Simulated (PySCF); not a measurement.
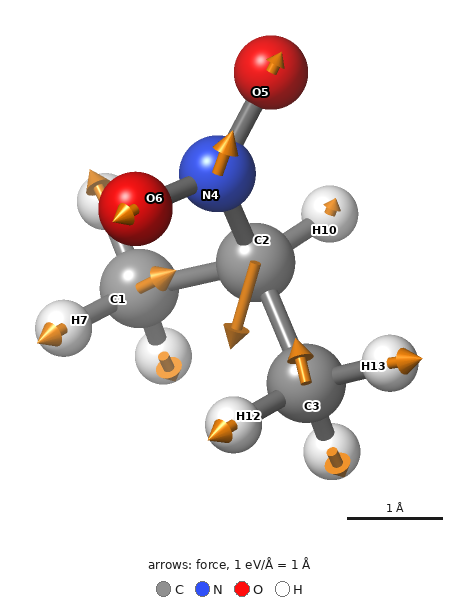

Starting geometry of C$_{3}$H$_{7}$NO$_{2}$ with the computed forces as orange arrows. Style: ball-and-stick. Shown from a free direction.

The start comes from GFN2-xTB.

These are results of PySCF 2.14.0, density-fitted response routines, PBE0-D3(BJ)/def2-SVP geometry optimisation, gas phase, not measurements. 

**What follows when this structure is relaxed?**

It isn't relaxed: the largest force vector, on a C atom, is 1.00 eV/Å. The final displacements follow the starting forces only in part (cosine between the two patterns 0.32). The largest move after the best rigid fit is that of an O atom, 0.045 Å. By element the largest moves are O 0.045 Å, H 0.043 Å, C 0.028 Å, N 0.020 Å. Among the contacts that change: C–N 1.486 → 1.511 Å, C–H 1.086 → 1.099 Å, C–C 1.523 → 1.517 Å. Among the angles between lasting bonds that change: N–C–H 106.3° → 103.6°. Over 4 geometry steps the energy falls by 3.35 kJ/mol. Cost: 36 s on 1 thread of Intel(R) Xeon(R) Platinum 8259CL CPU @ 2.50GHz, with other jobs on the host.
